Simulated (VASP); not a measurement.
## Geometry relaxation, with input and output: NiMoIrPdW (part 1 of 6)

NiMoIrPdW (Cm, 5 atoms in the cell), computed with Kohn-Sham DFT of a periodic cell, revPBE, VASP PAW PBE potentials, recommended, spin-polarised (VASP 6.6.1).

The structure was built on a prototype by a generator; it need not be a known phase. The run did not end well. It belongs to a series of runs on one base structure; here: xc = revPBE.

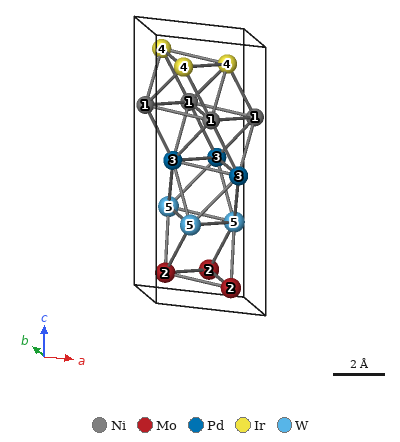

Figure 1. The structure as given in the input (ball-and-stick view of the cell 2 times as large as that of the calculation, set on its symmetry axes, seen slightly off an axis; atoms are numbered from 1 in the order of the input). Near neighbours in the crystal (not all of them lie inside the picture): Ni has 3 Ir at 2.59 to 2.61 Å, 6 Ni at 2.75 to 2.86 Å and 3 Pd at 2.67 to 2.68 Å; Mo has 3 Ir at 2.68 Å, 6 Mo at 2.75 to 2.86 Å and 2 W at 2.78 Å; Pd has 3 Ni at 2.67 to 2.68 Å, 6 Pd at 2.75 to 2.86 Å and 3 W at 2.74 to 2.75 Å; Ir has 6 Ir at 2.75 to 2.86 Å, 3 Mo at 2.68 Å and 3 Ni at 2.59 to 2.61 Å; W has 2 Mo at 2.78 Å, 3 Pd at 2.74 to 2.75 Å and 6 W at 2.75 to 2.86 Å.

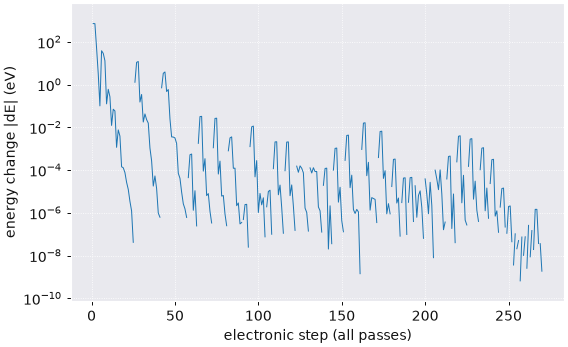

Figure 2. Convergence of the self-consistent field: energy change |dE| against the electronic step. Each stretch between dotted lines is the SCF of one geometry step of a relaxation. The 40 ionic steps take 2 to 25 electronic steps each. The density is held fixed in the first few steps, and dE rises again when its update begins.

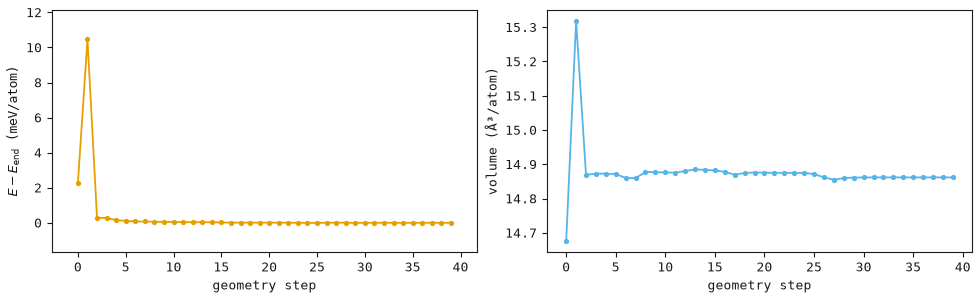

Figure 3. Progress of the relaxation, step by step (steps are counted from 0).

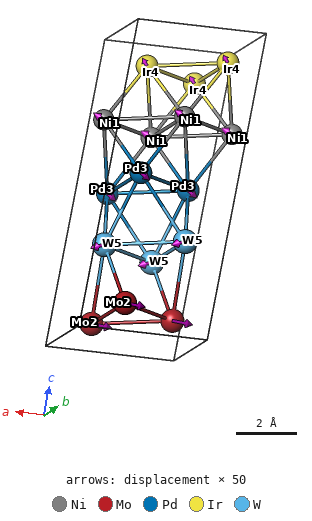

Figure 4. The starting structure with the displacements (without the part carried along by the change of the cell) as pink arrows, magnified 50 times (ball-and-stick view of the cell 2 times as large as that of the calculation, set on its symmetry axes, seen at an oblique angle). The relaxation stopped without meeting its thresholds, so the last structure isn't shown to be converged. The largest move relative to the cell is that of Mo2, 0.015 Å. Largest moves by element: Mo 0.015 Å, W 0.011 Å, Ni 0.009 Å, Pd 0.008 Å, Ir 0.007 Å. The drawn cell changes as follows: a 4.689 → 4.724 Å (+0.7 %), b 2.863 → 2.852 Å (−0.4 %), c 11.144 → 11.235 Å (+0.8 %), β 101.2° → 101.0°; the volume changes by +1.3 %. Distances before and after: Ni1–Pd3 2.677 → 2.704 Å, Ni1–Ir4 2.588 → 2.609 Å, Pd3–W5 2.752 → 2.769 Å, Mo2–W5 2.784 → 2.799 Å. The space group stays Cm (No. 8). The energy falls by 2.3 meV per atom in 39 geometry steps. Largest force component: 0.11 eV/Å at the start, 0.0096 eV/Å at the end. (Atoms are counted from 1 in the order of the input.)

The input and output of the run follow.

### INCAR
```
  ALGO = Fast
  EDIFF = 1E-6
  EDIFFG = -0.005
  ENCUT = 600
  GGA = RE
  IBRION = 2
  ISIF = 3
  ISMEAR = -1
  ISPIN = 2
  KPAR = 4
  LASPH = T
  LCHARG = F
  LMAXMIX = 4
  LORBIT = 11
  LREAL = F
  LWAVE = F
  MAGMOM = 1 1 0 0.6 0
  NELM = 120
  NSW = 40
  PREC = Accurate
  SIGMA = 0.05
```

### KPOINTS
```
k-points
0
Gamma
  11 11 3
```

### POSCAR
```
NiMoIrPdW
1.0
    2.3446000000     -1.4313800000      0.0090600000
    2.3446000000      1.4313800000      0.0090600000
   -2.2060000000      0.0000000000     10.9237400000
Ni Mo Pd Ir W
1 1 1 1 1
Direct
    0.4983800000      0.4983800000      0.2952500000
    0.3177300000      0.3177300000      0.9120700000
    0.2473300000      0.2473300000      0.4906100000
    0.7498200000      0.7498200000      0.1080200000
    0.6867300000      0.6867300000      0.6940600000
```

Launched with:
```bash
cat potpaw_PBE.64/Ni/POTCAR potpaw_PBE.64/Mo_sv/POTCAR potpaw_PBE.64/Pd/POTCAR potpaw_PBE.64/Ir/POTCAR potpaw_PBE.64/W_sv/POTCAR > POTCAR
mpirun -np 4 vasp_std > vasp.out
```

### OSZICAR
```
N       E                     dE             d eps       ncg     rms          rms(c)
DAV:   1     0.726598618190E+03    0.72660E+03   -0.32543E+04 14344   0.206E+03
DAV:   2     0.102501996040E+02   -0.71635E+03   -0.69952E+03 14469   0.578E+02
DAV:   3    -0.419734913681E+02   -0.52224E+02   -0.48699E+02 16455   0.158E+02
DAV:   4    -0.452456583041E+02   -0.32722E+01   -0.31095E+01 19873   0.331E+01
DAV:   5    -0.453471724444E+02   -0.10151E+00   -0.99510E-01 18571   0.546E+00    0.368E+01
RMM:   6    -0.841271569523E+02   -0.38780E+02   -0.18318E+02 19991   0.839E+01    0.716E+01
RMM:   7    -0.548856918431E+02    0.29241E+02   -0.31083E+01 14422   0.382E+01    0.301E+01
RMM:   8    -0.416932159918E+02    0.13192E+02   -0.35069E+01 15524   0.331E+01    0.196E+01
RMM:   9    -0.418195550017E+02   -0.12634E+00   -0.52736E+00 14583   0.169E+01    0.105E+01
RMM:  10    -0.412128297557E+02    0.60673E+00   -0.15768E+00 15157   0.914E+00    0.717E+00
RMM:  11    -0.409412414256E+02    0.27159E+00   -0.74615E-01 16386   0.391E+00    0.387E+00
RMM:  12    -0.409288800461E+02    0.12361E-01   -0.29038E-01 18144   0.183E+00    0.225E+00
RMM:  13    -0.409997564382E+02   -0.70876E-01   -0.12298E-01 15047   0.251E+00    0.342E+00
RMM:  14    -0.409408767732E+02    0.58880E-01   -0.98346E-02 15796   0.213E+00    0.121E+00
RMM:  15    -0.409397129120E+02    0.11639E-02   -0.24270E-02 17668   0.909E-01    0.337E-01
RMM:  16    -0.409473315944E+02   -0.76187E-02   -0.16833E-02 18736   0.563E-01    0.101E+00
RMM:  17    -0.409434161029E+02    0.39155E-02   -0.40954E-03 17245   0.322E-01    0.407E-01
RMM:  18    -0.409432724374E+02    0.14367E-03   -0.18689E-03 19156   0.136E-01    0.259E-01
RMM:  19    -0.409431435873E+02    0.12885E-03   -0.44035E-04 18363   0.685E-02    0.160E-01
RMM:  20    -0.409430668563E+02    0.76731E-04   -0.21204E-04 14487   0.759E-02    0.479E-02
RMM:  21    -0.409430937623E+02   -0.26906E-04   -0.70921E-05 15321   0.290E-02    0.671E-02
RMM:  22    -0.409430811975E+02    0.12565E-04   -0.30320E-05 14397   0.244E-02    0.339E-02
RMM:  23    -0.409430777257E+02    0.34718E-05   -0.14431E-05 13345   0.137E-02    0.162E-02
RMM:  24    -0.409430765014E+02    0.12242E-05   -0.48207E-06 10726   0.856E-03    0.262E-03
RMM:  25    -0.409430765431E+02   -0.41628E-07   -0.11544E-06  8207   0.441E-03
   1 F= -.40943077E+02 E0= -.40924971E+02  d E =-.409431E+02  mag=    -0.0002
       N       E                     dE             d eps       ncg     rms          rms(c)
DAV:   1    -0.422414242337E+02   -0.12983E+01   -0.29838E+01 14792   0.521E+01    0.113E+01
RMM:   2    -0.533394266473E+02   -0.11098E+02   -0.50894E+00 14553   0.161E+01    0.555E+01
RMM:   3    -0.411963599948E+02    0.12143E+02   -0.49163E+00 14296   0.205E+01    0.548E+00
RMM:   4    -0.413503406952E+02   -0.15398E+00   -0.12291E+00 15114   0.615E+00    0.558E+00
RMM:   5    -0.410030446035E+02    0.34730E+00   -0.37688E-01 14515   0.515E+00    0.322E+00
RMM:   6    -0.409851702804E+02    0.17874E-01   -0.11961E-01 17092   0.190E+00    0.338E+00
RMM:   7    -0.409425002082E+02    0.42670E-01   -0.23636E-02 16731   0.912E-01    0.254E+00
RMM:   8    -0.409193289066E+02    0.23171E-01   -0.17312E-02 15812   0.649E-01    0.161E+00
RMM:   9    -0.409035242396E+02    0.15805E-01   -0.12706E-02 15531   0.706E-01    0.666E-01
RMM:  10    -0.409024398767E+02    0.10844E-02   -0.66372E-03 16917   0.450E-01    0.258E-01
RMM:  11    -0.409021688791E+02    0.27100E-03   -0.15786E-03 18737   0.222E-01    0.153E-01
RMM:  12    -0.409021509685E+02    0.17911E-04   -0.43799E-04 20779   0.962E-02    0.103E-01
RMM:  13    -0.409020976709E+02    0.53298E-04   -0.10731E-04 18271   0.549E-02    0.551E-02
RMM:  14    -0.409020839733E+02    0.13698E-04   -0.64394E-05 17622   0.356E-02    0.163E-02
RMM:  15    -0.409020849462E+02   -0.97287E-06   -0.13734E-05 16051   0.171E-02    0.107E-02
RMM:  16    -0.409020843225E+02    0.62369E-06   -0.49022E-06 11035   0.101E-02
   2 F= -.40902084E+02 E0= -.40882648E+02  d E =0.409922E-01  mag=    -0.0000
       N       E                     dE             d eps       ncg     rms          rms(c)
DAV:   1    -0.416151715924E+02   -0.71309E+00   -0.14402E+01 14601   0.352E+01    0.931E+00
RMM:   2    -0.450237180472E+02   -0.34085E+01   -0.12082E+01 15242   0.273E+01    0.169E+01
RMM:   3    -0.410919152562E+02    0.39318E+01   -0.37053E+00 14280   0.166E+01    0.387E+00
RMM:   4    -0.415688234753E+02   -0.47691E+00   -0.16318E+00 15063   0.739E+00    0.128E+01
RMM:   5    -0.409759327989E+02    0.59289E+00   -0.51128E-01 14429   0.649E+00    0.202E+00
RMM:   6    -0.409507827581E+02    0.25150E-01   -0.72107E-02 16494   0.151E+00    0.119E+00
RMM:   7    -0.409543687975E+02   -0.35860E-02   -0.19859E-02 19139   0.659E-01    0.107E+00
RMM:   8    -0.409579034167E+02   -0.35346E-02   -0.45153E-03 17453   0.347E-01    0.104E+00
RMM:   9    -0.409547024752E+02    0.32009E-02   -0.14298E-02 17840   0.840E-01    0.646E-01
RMM:  10    -0.409529333918E+02    0.17691E-02   -0.44351E-03 14942   0.543E-01    0.162E-01
RMM:  11    -0.409530045332E+02   -0.71141E-04   -0.12393E-03 17303   0.188E-01    0.626E-02
RMM:  12    -0.409530459227E+02   -0.41389E-04   -0.43926E-04 20912   0.102E-01    0.667E-02
RMM:  13    -0.409530366063E+02    0.93165E-05   -0.71325E-05 17715   0.513E-02    0.359E-02
RMM:  14    -0.409530339541E+02    0.26522E-05   -0.29240E-05 17477   0.226E-02    0.204E-02
RMM:  15    -0.409530324185E+02    0.15355E-05   -0.57584E-06 11207   0.131E-02    0.105E-02
RMM:  16    -0.409530318096E+02    0.60896E-06   -0.23277E-06  9126   0.773E-03
   3 F= -.40953032E+02 E0= -.40934541E+02  d E =-.995527E-02  mag=    -0.0000
       N       E                     dE             d eps       ncg     rms          rms(c)
DAV:   1    -0.409530769639E+02   -0.44545E-04   -0.11038E-03 16999   0.312E-01    0.794E-02
RMM:   2    -0.409536004521E+02   -0.52349E-03   -0.69880E-04 14317   0.202E-01    0.325E-01
RMM:   3    -0.409530342097E+02    0.56624E-03   -0.34067E-04 13933   0.158E-01    0.382E-02
RMM:   4    -0.409530355287E+02   -0.13190E-05   -0.45314E-05 13874   0.393E-02    0.300E-02
RMM:   5    -0.409530246528E+02    0.10876E-04   -0.12619E-05 12870   0.296E-02    0.101E-02
RMM:   6    -0.409530244087E+02    0.24406E-06   -0.49885E-06 12068   0.110E-02
   4 F= -.40953024E+02 E0= -.40934528E+02  d E =-.994787E-02  mag=    -0.0000
       N       E                     dE             d eps       ncg     rms          rms(c)
DAV:   1    -0.409548129809E+02   -0.17883E-02   -0.13834E-01 14319   0.296E+00    0.364E-01
RMM:   2    -0.409868140733E+02   -0.32001E-01   -0.32322E-02 15125   0.147E+00    0.224E+00
RMM:   3    -0.409539147965E+02    0.32899E-01   -0.17899E-02 14501   0.115E+00    0.164E-01
RMM:   4    -0.409540044923E+02   -0.89696E-04   -0.14501E-03 15397   0.281E-01    0.191E-01
RMM:   5    -0.409536611357E+02    0.34336E-03   -0.70188E-04 14806   0.193E-01    0.440E-02
RMM:   6    -0.409536675356E+02   -0.63999E-05   -0.24429E-04 15978   0.846E-02    0.323E-02
RMM:   7    -0.409536595510E+02    0.79846E-05   -0.51696E-05 18100   0.399E-02    0.172E-02
RMM:   8    -0.409536583717E+02    0.11793E-05   -0.13664E-05 15455   0.213E-02    0.926E-03
RMM:   9    -0.409536580373E+02    0.33439E-06   -0.38365E-06 10226   0.107E-02
   5 F= -.40953658E+02 E0= -.40935185E+02  d E =-.633629E-03  mag=    -0.0000
       N       E                     dE             d eps       ncg     rms          rms(c)
DAV:   1    -0.409547732993E+02   -0.11149E-02   -0.10888E-01 14280   0.263E+00    0.325E-01
RMM:   2    -0.409810470824E+02   -0.26274E-01   -0.25996E-02 15131   0.132E+00    0.204E+00
RMM:   3    -0.409540585070E+02    0.26989E-01   -0.14561E-02 14510   0.104E+00    0.148E-01
RMM:   4    -0.409541239085E+02   -0.65401E-04   -0.11470E-03 15394   0.249E-01    0.165E-01
RMM:   5    -0.409538592849E+02    0.26462E-03   -0.54352E-04 14820   0.169E-01    0.382E-02
RMM:   6    -0.409538653762E+02   -0.60912E-05   -0.19393E-04 15897   0.746E-02    0.293E-02
RMM:   7    -0.409538588996E+02    0.64765E-05   -0.42029E-05 17969   0.360E-02    0.152E-02
RMM:   8    -0.409538580195E+02    0.88019E-06   -0.11361E-05 14929   0.191E-02    0.816E-03
RMM:   9    -0.409538577699E+02    0.24959E-06   -0.30287E-06  9599   0.970E-03
   6 F= -.40953858E+02 E0= -.40935412E+02  d E =-.833361E-03  mag=    -0.0000
       N       E                     dE             d eps       ncg     rms          rms(c)
DAV:   1    -0.409546584956E+02   -0.80048E-03   -0.10351E-01 14292   0.216E+00    0.278E-01
RMM:   2    -0.409578846356E+02   -0.32261E-02   -0.66140E-03 14834   0.673E-01    0.802E-01
RMM:   3    -0.409542910080E+02    0.35936E-02   -0.34646E-03 14765   0.524E-01    0.215E-01
RMM:   4    -0.409541687959E+02    0.12221E-03   -0.85295E-04 14836   0.220E-01    0.998E-02
RMM:   5    -0.409540456753E+02    0.12312E-03   -0.27461E-04 15483   0.118E-01    0.391E-02
RMM:   6    -0.409540435160E+02    0.21593E-05   -0.10859E-04 18706   0.524E-02    0.392E-02
RMM:   7    -0.409540405946E+02    0.29214E-05   -0.23758E-05 14276   0.378E-02    0.169E-02
RMM:   8    -0.409540402911E+02    0.30351E-06   -0.12574E-05 14524   0.236E-02    0.383E-03
RMM:   9    -0.409540406457E+02   -0.35456E-06   -0.47698E-06 11238   0.116E-02
   7 F= -.40954041E+02 E0= -.40935672E+02  d E =-.182876E-03  mag=    -0.0000
       N       E                     dE             d eps       ncg     rms          rms(c)
DAV:   1    -0.409540407765E+02   -0.48539E-06   -0.15033E-05 16518   0.261E-02    0.419E-03
RMM:   2    -0.409540432124E+02   -0.24359E-05   -0.29292E-06  9746   0.134E-02    0.212E-02
RMM:   3    -0.409540407044E+02    0.25080E-05   -0.16465E-06  8690   0.118E-02    0.231E-03
RMM:   4    -0.409540407292E+02   -0.24801E-07   -0.20187E-07  7469   0.263E-03
   8 F= -.40954041E+02 E0= -.40935672E+02  d E =-.182959E-03  mag=    -0.0000
       N       E                     dE             d eps       ncg     rms          rms(c)
DAV:   1    -0.409553030552E+02   -0.12624E-02   -0.75625E-02 14286   0.213E+00    0.369E-01
RMM:   2    -0.409659194580E+02   -0.10616E-01   -0.15081E-02 14714   0.960E-01    0.152E+00
RMM:   3    -0.409543844284E+02    0.11535E-01   -0.74532E-03 14712   0.759E-01    0.192E-01
RMM:   4    -0.409544328144E+02   -0.48386E-04   -0.12182E-03 14914   0.206E-01    0.158E-01
RMM:   5    -0.409541534545E+02    0.27936E-03   -0.34777E-04 14768   0.155E-01    0.564E-02
RMM:   6    -0.409541524177E+02    0.10368E-05   -0.14328E-04 17802   0.603E-02    0.598E-02
RMM:   7    -0.409541443313E+02    0.80864E-05   -0.24209E-05 15888   0.324E-02    0.422E-02
RMM:   8    -0.409541419628E+02    0.23685E-05   -0.21510E-05 13424   0.283E-02    0.202E-02
RMM:   9    -0.409541369046E+02    0.50582E-05   -0.93925E-06 13180   0.228E-02    0.631E-03
RMM:  10    -0.409541369799E+02   -0.75366E-07   -0.38262E-06 10316   0.107E-02
   9 F= -.40954137E+02 E0= -.40935788E+02  d E =-.962508E-04  mag=    -0.0000
       N       E                     dE             d eps       ncg     rms          rms(c)
DAV:   1    -0.409541388206E+02   -0.19161E-05   -0.10581E-04 17400   0.788E-02    0.135E-02
RMM:   2    -0.409541488352E+02   -0.10015E-04   -0.17427E-05 12628   0.336E-02    0.459E-02
RMM:   3    -0.409541373708E+02    0.11464E-04   -0.82085E-06 11054   0.255E-02    0.761E-03
RMM:   4    -0.409541374704E+02   -0.99562E-07   -0.14510E-06  8000   0.811E-03
  10 F= -.40954137E+02 E0= -.40935781E+02  d E =-.967412E-04  mag=    -0.0000
       N       E                     dE             d eps       ncg     rms          rms(c)
DAV:   1    -0.409542548754E+02   -0.11750E-03   -0.20355E-02 14283   0.109E+00    0.983E-02
RMM:   2    -0.409563415062E+02   -0.20866E-02   -0.22557E-03 15332   0.394E-01    0.603E-01
RMM:   3    -0.409542141330E+02    0.21274E-02   -0.12720E-03 15008   0.314E-01    0.611E-02
RMM:   4    -0.409542071234E+02    0.70096E-05   -0.12720E-04 14779   0.873E-02    0.467E-02
RMM:   5    -0.409541871812E+02    0.19942E-04   -0.56456E-05 14634   0.545E-02    0.137E-02
RMM:   6    -0.409541854105E+02    0.17707E-05   -0.23325E-05 16111   0.270E-02    0.798E-03
RMM:   7    -0.409541855214E+02   -0.11087E-06   -0.53043E-06 11538   0.126E-02
  11 F= -.40954186E+02 E0= -.40935881E+02  d E =-.480510E-04  mag=    -0.0000
       N       E                     dE             d eps       ncg     rms          rms(c)
DAV:   1    -0.409542793166E+02   -0.93906E-04   -0.20610E-02 14280   0.110E+00    0.986E-02
RMM:   2    -0.409563291616E+02   -0.20498E-02   -0.22462E-03 15348   0.394E-01    0.598E-01
RMM:   3    -0.409542385392E+02    0.20906E-02   -0.12540E-03 15026   0.312E-01    0.606E-02
RMM:   4    -0.409542321678E+02    0.63714E-05   -0.12781E-04 14899   0.861E-02    0.468E-02
RMM:   5    -0.409542118785E+02    0.20289E-04   -0.55050E-05 14806   0.528E-02    0.135E-02
RMM:   6    -0.409542098010E+02    0.20775E-05   -0.24063E-05 15793   0.263E-02    0.848E-03
RMM:   7    -0.409542099519E+02   -0.15090E-06   -0.57528E-06 11840   0.134E-02
  12 F= -.40954210E+02 E0= -.40935947E+02  d E =-.724815E-04  mag=    -0.0000
       N       E                     dE             d eps       ncg     rms          rms(c)
DAV:   1    -0.409543634509E+02   -0.15365E-03   -0.19056E-02 14286   0.112E+00    0.102E-01
RMM:   2    -0.409542841193E+02    0.79332E-04   -0.92823E-04 16104   0.245E-01    0.555E-02
RMM:   3    -0.409544422379E+02   -0.15812E-03   -0.26777E-04 15336   0.128E-01    0.174E-01
RMM:   4    -0.409543200640E+02    0.12217E-03   -0.28607E-04 14758   0.137E-01    0.108E-01
RMM:   5    -0.409542454413E+02    0.74623E-04   -0.78883E-05 14408   0.770E-02    0.141E-02
RMM:   6    -0.409542471159E+02   -0.16746E-05   -0.24550E-05 16526   0.276E-02    0.150E-02
RMM:   7    -0.409542460723E+02    0.10436E-05   -0.62701E-06 12083   0.120E-02    0.965E-03
RMM:   8    -0.409542459323E+02    0.13997E-06   -0.28146E-06  9523   0.105E-02
  13 F= -.40954246E+02 E0= -.40936006E+02  d E =-.359804E-04  mag=     0.0000
       N       E                     dE             d eps       ncg     rms          rms(c)
DAV:   1    -0.409543736544E+02   -0.12758E-03   -0.18201E-02 14313   0.109E+00    0.100E-01
```

The revPBE cell relaxation behind this (5 atoms in its input) lasted 36 min of wall time on 4 MPI ranks of Intel Xeon Platinum 8488C (Sapphire Rapids). The host was shared, so the time is rough.
